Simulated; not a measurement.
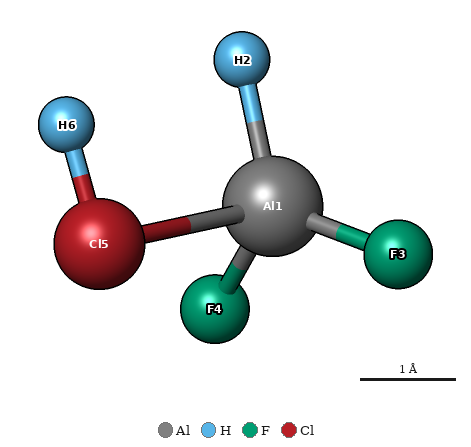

The structure as given in the input (ball-and-stick view, seen at a tilt; atoms are numbered from 1 in the order of the input). Sticks mark near contacts. Bond lengths as drawn: Al–Cl 2.63 Å, Al–F 1.68 Å, Al–H 1.58 Å and Cl–H 1.30 Å.

# Nudged elastic band, with input and output: AlH$_{2}$ClF$_{2}$

The run: nudged elastic band of AlH$_{2}$ClF$_{2}$. Method and program: RKS PBE-D4/def2-SVP.

One setting was made poor on purpose. It belongs to a series of runs on one base structure; here: band between the two ends. Figures and captions count atoms from 1; the log counts them from 0 in places.

The input:
```yaml
crystal:
  periodic: [false, false, false]
  atoms:
    - { symbol: Al, position_ang: [0.003987, 0.125818, 0.055434] }
    - { symbol: H, position_ang: [-0.001072, 0.725101, 1.522073] }
    - { symbol: F, position_ang: [1.427803, 0.090423, -0.82992] }
    - { symbol: F, position_ang: [-1.429292, 0.014252, -0.808089] }
    - { symbol: Cl, position_ang: [0.077125, -2.361864, 0.892027] }
    - { symbol: H, position_ang: [0.07055, -1.974531, 2.136474] }
basis:
  gaussian: { orbitals: def2-SVP }
hamiltonian:
  xc: pbe
  dispersion: d4
neb:
  order_check: false
  images: 7
  f_tol: 0.05
  max_iterations: 60
  max_displacement: 0.02
  optimiser: fire
  final_atoms:
    - { symbol: Al, position_ang: [0.02336606, -0.66196686, -0.15907833] }
    - { symbol: H, position_ang: [0.00960966, 0.2544359, 1.8435695] }
    - { symbol: F, position_ang: [1.43010412, 0.15836989, -0.50925441] }
    - { symbol: F, position_ang: [-1.42950035, 0.08332589, -0.48806837] }
    - { symbol: Cl, position_ang: [0.08068713, -2.70734754, 0.27862079] }
    - { symbol: H, position_ang: [0.03483438, -0.50761828, 2.00220983] }
  initial_path:
    images:
      - { positions_ang: [[0.003987, 0.125818, 0.055434], [-0.001072, 0.725101, 1.522073], [1.427803, 0.090423, -0.82992], [-1.429292, 0.014252, -0.808089], [0.077125, -2.361864, 0.892027], [0.07055, -1.974531, 2.136474]] }
      - { positions_ang: [[0.0022875, 0.09617949, 0.04371318], [-0.00011039, 0.53850821, 1.6211371], [1.4354041, 0.07369125, -0.83258441], [-1.43916188, 0.01475884, -0.81409801], [0.08562649, -2.3720777, 0.86154581], [0.06505518, -1.73186109, 2.08828533]] }
      - { positions_ang: [[0.000588, 0.06654098, 0.03199236], [0.00085123, 0.35191542, 1.7202012], [1.4430052, 0.05695951, -0.83524883], [-1.44903175, 0.01526568, -0.82010703], [0.09412798, -2.38229141, 0.83106463], [0.05956035, -1.48919118, 2.04009666]] }
      - { positions_ang: [[-0.0011115, 0.03690247, 0.02027155], [0.00181284, 0.16532263, 1.81926531], [1.4506063, 0.04022776, -0.83791324], [-1.45890163, 0.01577252, -0.82611604], [0.10262947, -2.39250511, 0.80058344], [0.05406553, -1.24652127, 1.99190799]] }
      - { positions_ang: [[-0.002811, 0.00726396, 0.00855073], [0.00277445, -0.02127016, 1.91832941], [1.45820739, 0.02349601, -0.84057766], [-1.4687715, 0.01627936, -0.83212506], [0.11113095, -2.40271881, 0.77010225], [0.0485707, -1.00385136, 1.94371933]] }
      - { positions_ang: [[0.00373326, -0.16004375, -0.03335654], [0.00448325, 0.04765636, 1.89963943], [1.45118158, 0.05721448, -0.75774685], [-1.45895372, 0.03304099, -0.74611089], [0.10352, -2.47887599, 0.64723188], [0.04513662, -0.87979309, 1.95834195]] }
      - { positions_ang: [[0.01027753, -0.32735145, -0.0752638], [0.00619205, 0.11658287, 1.88094945], [1.44415576, 0.09093295, -0.67491604], [-1.44913593, 0.04980262, -0.66009671], [0.09590904, -2.55503317, 0.52436152], [0.04170254, -0.75573482, 1.97296458]] }
      - { positions_ang: [[0.0168218, -0.49465916, -0.11717107], [0.00790086, 0.18550939, 1.86225948], [1.43712994, 0.12465142, -0.59208522], [-1.43931814, 0.06656426, -0.57408254], [0.08829809, -2.63119036, 0.40149115], [0.03826846, -0.63167655, 1.9875872]] }
      - { positions_ang: [[0.02336606, -0.66196686, -0.15907833], [0.00960966, 0.2544359, 1.8435695], [1.43010412, 0.15836989, -0.50925441], [-1.42950035, 0.08332589, -0.48806837], [0.08068713, -2.70734754, 0.27862079], [0.03483438, -0.50761828, 2.00220983]] }
```

Run on 1 thread of Arm Neoverse V1, 24 GiB of memory available, shared host.

Launched with:
```bash
dft run input.yaml --threads 1 --pin off --max-ram 2048MiB --backend cpu --events-out ev --progress --plain --runs-dir out
```

What the program printed:
```
Engine: dft, aarch64-unknown-linux-gnu
Functional definition: PBE
  parameter kappa = 0.804
  parameter beta = 0.06672455060314922
  exchange = pbe_x(kappa = kappa, mu = beta*pi^2/3)
  correlation = pbe_c(beta = beta)
800 factors; their error is unknown
mean field evaluation 1: about -24561.1130 eV, gradient 5.2e1 eV
mean field evaluation 2: about -24541.7673 eV, gradient 1.2e2 eV
mean field evaluation 4: about -24565.4548 eV, gradient 1.9e0 eV
mean field evaluation 8: about -24565.4677 eV, gradient 3.0e-2 eV
mean field evaluation 16: about -24565.4201 eV, gradient 3.4e-5 eV
mean field -24565.42005642 eV, -902.7625360339 hartree, gradient 3.4e-5 eV, S^2 0.000000; 0 other end points of the search recorded, 0 dependent functions left out
the calculation of the forces begins
reference -24565.42009499 eV, -902.7625374509 hartree; 25, 25 occupied and 49, 49 virtual orbitals, 800 factors
800 factors; their error is unknown
mean field evaluation 32: about -24566.4892 eV, gradient 5.0e-5 eV
mean field -24566.48922982 eV, -902.8018274313 hartree, gradient 5.0e-5 eV, S^2 0.000000; 0 other end points of the search recorded, 0 dependent functions left out
[... from here on the field's lines of each further geometry are left out, up to the last ...]
NEB iter   1: max|band force component| = 3.146e0 eV/Å  barrier→ = 0.8739 eV  barrier← = 1.9504 eV  Δτ_max = 0.0200 Å  (222 SCF iters)
NEB iter   2: max|band force component| = 3.009e0 eV/Å  barrier→ = 0.7806 eV  barrier← = 1.8572 eV  Δτ_max = 0.0200 Å  (193 SCF iters)
NEB iter   3: max|band force component| = 2.839e0 eV/Å  barrier→ = 0.6895 eV  barrier← = 1.7661 eV  Δτ_max = 0.0200 Å  (192 SCF iters)
NEB iter   4: max|band force component| = 2.639e0 eV/Å  barrier→ = 0.6052 eV  barrier← = 1.6817 eV  Δτ_max = 0.0200 Å  (191 SCF iters)
NEB iter   5: max|band force component| = 2.410e0 eV/Å  barrier→ = 0.5280 eV  barrier← = 1.6046 eV  Δτ_max = 0.0200 Å  (192 SCF iters)
NEB iter   6: max|band force component| = 2.151e0 eV/Å  barrier→ = 0.4583 eV  barrier← = 1.5349 eV  Δτ_max = 0.0200 Å  (191 SCF iters)
NEB iter   7: max|band force component| = 1.864e0 eV/Å  barrier→ = 0.3962 eV  barrier← = 1.4728 eV  Δτ_max = 0.0200 Å  (190 SCF iters)
NEB iter   8: max|band force component| = 1.553e0 eV/Å  barrier→ = 0.3416 eV  barrier← = 1.4182 eV  Δτ_max = 0.0200 Å  (186 SCF iters)
NEB iter   9: max|band force component| = 1.223e0 eV/Å  barrier→ = 0.2942 eV  barrier← = 1.3708 eV  Δτ_max = 0.0181 Å  (186 SCF iters)
NEB iter  10: max|band force component| = 9.147e-1 eV/Å  barrier→ = 0.2570 eV  barrier← = 1.3336 eV  Δτ_max = 0.0200 Å  (185 SCF iters)
NEB iter  11: max|band force component| = 7.032e-1 eV/Å  barrier→ = 0.2237 eV  barrier← = 1.3002 eV  Δτ_max = 0.0103 Å  (186 SCF iters)
NEB iter  12: max|band force component| = 6.400e-1 eV/Å  barrier→ = 0.2076 eV  barrier← = 1.2842 eV  Δτ_max = 0.0197 Å  (188 SCF iters)
NEB iter  13: max|band force component| = 5.210e-1 eV/Å  barrier→ = 0.1826 eV  barrier← = 1.2592 eV  Δτ_max = 0.0200 Å  (185 SCF iters)
NEB iter  14: max|band force component| = 4.236e-1 eV/Å  barrier→ = 0.1639 eV  barrier← = 1.2405 eV  CI = image 3  Δτ_max = 0.0066 Å  (183 SCF iters)
NEB iter  15: max|band force component| = 3.836e-1 eV/Å  barrier→ = 0.1591 eV  barrier← = 1.2357 eV  CI = image 3  Δτ_max = 0.0124 Å  (172 SCF iters)
NEB iter  16: max|band force component| = 3.555e-1 eV/Å  barrier→ = 0.1511 eV  barrier← = 1.2276 eV  CI = image 3  Δτ_max = 0.0167 Å  (186 SCF iters)
NEB iter  17: max|band force component| = 3.320e-1 eV/Å  barrier→ = 0.1421 eV  barrier← = 1.2187 eV  CI = image 3  Δτ_max = 0.0200 Å  (181 SCF iters)
NEB iter  18: max|band force component| = 2.779e-1 eV/Å  barrier→ = 0.1346 eV  barrier← = 1.2112 eV  CI = image 3  Δτ_max = 0.0040 Å  (183 SCF iters)
NEB iter  19: max|band force component| = 2.509e-1 eV/Å  barrier→ = 0.1335 eV  barrier← = 1.2101 eV  CI = image 3  Δτ_max = 0.0077 Å  (140 SCF iters)
NEB iter  20: max|band force component| = 2.007e-1 eV/Å  barrier→ = 0.1318 eV  barrier← = 1.2084 eV  CI = image 3  Δτ_max = 0.0105 Å  (171 SCF iters)
NEB iter  21: max|band force component| = 1.887e-1 eV/Å  barrier→ = 0.1300 eV  barrier← = 1.2066 eV  CI = image 3  Δτ_max = 0.0122 Å  (184 SCF iters)
NEB iter  22: max|band force component| = 1.841e-1 eV/Å  barrier→ = 0.1283 eV  barrier← = 1.2048 eV  CI = image 3  Δτ_max = 0.0143 Å  (183 SCF iters)
NEB iter  23: max|band force component| = 1.644e-1 eV/Å  barrier→ = 0.1269 eV  barrier← = 1.2035 eV  CI = image 3  Δτ_max = 0.0174 Å  (184 SCF iters)
NEB iter  24: max|band force component| = 1.241e-1 eV/Å  barrier→ = 0.1264 eV  barrier← = 1.2030 eV  CI = image 3  Δτ_max = 0.0018 Å  (184 SCF iters)
NEB iter  25: max|band force component| = 1.147e-1 eV/Å  barrier→ = 0.1264 eV  barrier← = 1.2030 eV  CI = image 3  Δτ_max = 0.0035 Å  (124 SCF iters)
NEB iter  26: max|band force component| = 9.664e-2 eV/Å  barrier→ = 0.1264 eV  barrier← = 1.2030 eV  CI = image 3  Δτ_max = 0.0049 Å  (131 SCF iters)
NEB iter  27: max|band force component| = 7.154e-2 eV/Å  barrier→ = 0.1264 eV  barrier← = 1.2030 eV  CI = image 3  Δτ_max = 0.0059 Å  (135 SCF iters)
NEB iter  28: max|band force component| = 5.640e-2 eV/Å  barrier→ = 0.1264 eV  barrier← = 1.2030 eV  CI = image 3  Δτ_max = 0.0063 Å  (140 SCF iters)
NEB iter  29: max|band force component| = 5.457e-2 eV/Å  barrier→ = 0.1264 eV  barrier← = 1.2029 eV  CI = image 3  Δτ_max = 0.0060 Å  (138 SCF iters)
NEB iter  30: max|band force component| = 5.048e-2 eV/Å  barrier→ = 0.1264 eV  barrier← = 1.2030 eV  CI = image 3  Δτ_max = 0.0068 Å  (143 SCF iters)
the calculation of the forces begins
reference -24566.45659670 eV, -902.8006281865 hartree; 25, 25 occupied and 49, 49 virtual orbitals, 800 factors
800 factors; their error is unknown
mean field evaluation 1600: about -24565.2893 eV, gradient 2.5e-2 eV
mean field -24565.28931896 eV, -902.7577315205 hartree, gradient 9.4e-6 eV, S^2 0.000000; 1 other end points of the search recorded, 0 dependent functions left out
the calculation of the forces begins
reference -24565.28935723 eV, -902.7577329270 hartree; 25, 25 occupied and 49, 49 virtual orbitals, 800 factors
NEB iter  31: max|band force component| = 4.272e-2 eV/Å  barrier→ = 0.1264 eV  barrier← = 1.2030 eV  CI = image 3  Δτ_max = 0.0000 Å  (321 SCF iters)
```

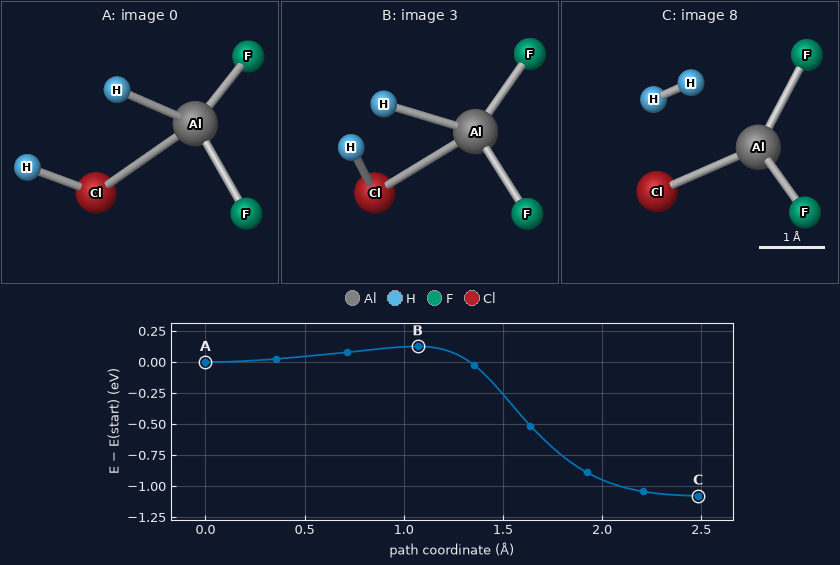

Images of the last band (counted from 0; ball-and-stick, seen at a tilt) above the energy along the path; the line is a cubic interpolation that uses the forces. The highest image is number 3, 0.126 eV above the start and 1.203 eV above the end (the climbing image); the end lies 1.077 eV below the start. The path is 2.48 Å long. The band converged in 31 iterations.

```
Total energy: -24565.39265215 eV, -902.7615289453 hartree
Atom 0 at     0.007865    -0.123584     0.065585 Å, force     0.002890    -0.012194     0.003836 eV/Å
Atom 1 at     0.008124     0.179698     1.678580 Å, force     0.006229     0.009617     0.006508 eV/Å
Atom 2 at     1.447650     0.120506    -0.744782 Å, force    -0.001276     0.008684    -0.002958 eV/Å
Atom 3 at    -1.451218     0.062550    -0.725603 Å, force     0.002617    -0.006834    -0.001504 eV/Å
Atom 4 at     0.082437    -2.397348     0.954764 Å, force    -0.008074     0.018987     0.006162 eV/Å
Atom 5 at     0.054243    -1.222624     1.739455 Å, force    -0.002386    -0.018260    -0.012045 eV/Å
Dipole moment:     0.008047    -0.206308     0.456032 e Å
this run last wrote the band of iteration 31 to [file]
```

The last band as extended XYZ (Å, eV, eV/Å):
```
6
Properties=species:S:1:pos:R:3:forces:R:3 image=0 energy=-24565.51899
Al    0.0040    0.1258    0.0554    0.0000  -0.0073  -0.0025
H    -0.0011    0.7251    1.5221    0.0000   0.0023   0.0050
F     1.4278    0.0904   -0.8299    0.0022   0.0007  -0.0007
F    -1.4293    0.0143   -0.8081   -0.0021   0.0006  -0.0006
Cl    0.0771   -2.3619    0.8920   -0.0002   0.0035   0.0003
H     0.0706   -1.9745    2.1365    0.0001   0.0001  -0.0014
6
Properties=species:S:1:pos:R:3:forces:R:3 image=1 energy=-24565.49397
Al    0.0040    0.0611    0.0612    0.0002   0.0234  -0.0020
H     0.0004    0.5328    1.5789    0.0006   0.0642  -0.0179
F     1.4327    0.0985   -0.8142   -0.0022   0.0013  -0.0102
F    -1.4360    0.0335   -0.7959    0.0033  -0.0072  -0.0099
Cl    0.0809   -2.3927    0.9109   -0.0051   0.0092  -0.0161
H     0.0671   -1.7139    2.0271    0.0033  -0.0909   0.0561
6
Properties=species:S:1:pos:R:3:forces:R:3 image=2 energy=-24565.44066
Al    0.0047   -0.0083    0.0704    0.0001   0.0482   0.0068
H     0.0027    0.3606    1.6288    0.0020   0.0808  -0.0197
F     1.4398    0.1041   -0.7832   -0.0047   0.0006  -0.0168
F    -1.4438    0.0451   -0.7664    0.0057  -0.0120  -0.0166
Cl    0.0829   -2.4165    0.9472   -0.0064  -0.0078  -0.0089
H     0.0629   -1.4658    1.8713    0.0032  -0.1098   0.0552
6
Properties=species:S:1:pos:R:3:forces:R:3 image=3 energy=-24565.39261
Al    0.0079   -0.1236    0.0656    0.0029  -0.0122   0.0038
H     0.0081    0.1797    1.6786    0.0062   0.0096   0.0065
F     1.4477    0.1205   -0.7448   -0.0013   0.0087  -0.0030
F    -1.4512    0.0625   -0.7256    0.0026  -0.0068  -0.0015
Cl    0.0824   -2.3973    0.9548   -0.0081   0.0190   0.0062
H     0.0542   -1.2226    1.7395   -0.0024  -0.0183  -0.0120
6
Properties=species:S:1:pos:R:3:forces:R:3 image=4 energy=-24565.54118
Al    0.0116   -0.2553    0.0349    0.0186  -0.6098  -0.1515
H     0.0120    0.0676    1.7286    0.0223  -0.4605   0.1954
F     1.4459    0.1450   -0.7163   -0.0063   0.0798   0.1037
F    -1.4483    0.0868   -0.6961    0.0101   0.0605   0.1105
Cl    0.0808   -2.3989    0.8829   -0.0118  -0.0098  -0.2644
H     0.0471   -1.0259    1.7340   -0.0327   0.9397   0.0063
6
Properties=species:S:1:pos:R:3:forces:R:3 image=5 energy=-24566.03044
Al    0.0153   -0.3969   -0.0229    0.0271  -0.9292  -0.3939
H     0.0132    0.0253    1.7872    0.0132  -0.1936   0.3188
F     1.4382    0.1710   -0.6804   -0.0376   0.1107   0.1935
F    -1.4401    0.1112   -0.6587    0.0431   0.0900   0.2027
Cl    0.0810   -2.4433    0.7655   -0.0085  -0.2737  -0.6045
H     0.0416   -0.8480    1.7774   -0.0373   1.1957   0.2834
6
Properties=species:S:1:pos:R:3:forces:R:3 image=6 energy=-24566.40856
Al    0.0196   -0.5231   -0.0956    0.0139  -0.4181  -0.2277
H     0.0100    0.0769    1.8323   -0.0024   0.2023   0.1654
F     1.4312    0.1884   -0.6248   -0.0372   0.0233   0.1240
F    -1.4314    0.1251   -0.5993    0.0420   0.0086   0.1270
Cl    0.0822   -2.5273    0.6150   -0.0043  -0.2551  -0.4068
H     0.0376   -0.7208    1.8405   -0.0120   0.4390   0.2181
6
Properties=species:S:1:pos:R:3:forces:R:3 image=7 energy=-24566.56122
Al    0.0230   -0.6040   -0.1506    0.0031  -0.0891  -0.0470
H     0.0058    0.1636    1.8836   -0.0015   0.0976   0.0054
F     1.4263    0.1810   -0.5870   -0.0008  -0.0123   0.0624
F    -1.4243    0.1137   -0.5583    0.0028  -0.0187   0.0608
Cl    0.0822   -2.6191    0.4450   -0.0019  -0.0946  -0.1506
H     0.0362   -0.6161    1.9353   -0.0017   0.1171   0.0690
6
Properties=species:S:1:pos:R:3:forces:R:3 image=8 energy=-24566.59557
Al    0.0234   -0.6620   -0.1591   -0.0003   0.0171  -0.0083
H     0.0096    0.2544    1.8436    0.0004  -0.0146   0.0059
F     1.4301    0.1584   -0.5093    0.0008   0.0003  -0.0001
F    -1.4295    0.0833   -0.4881   -0.0010   0.0004  -0.0002
Cl    0.0807   -2.7073    0.2786    0.0006  -0.0224   0.0015
H     0.0348   -0.5076    2.0022   -0.0004   0.0192   0.0012
```

Results in brief:

| quantity | value |
| --- | --- |
| outcome | converged |
| highest image above the start | 0.126 eV |
| highest image above the end | 1.203 eV |
| wall time | 6.5 min |
| peak memory | 0.12 GiB |

Notes:

A deliberately poor setting: step length. Whether the highest image is a saddle point, and of what order, was not checked.
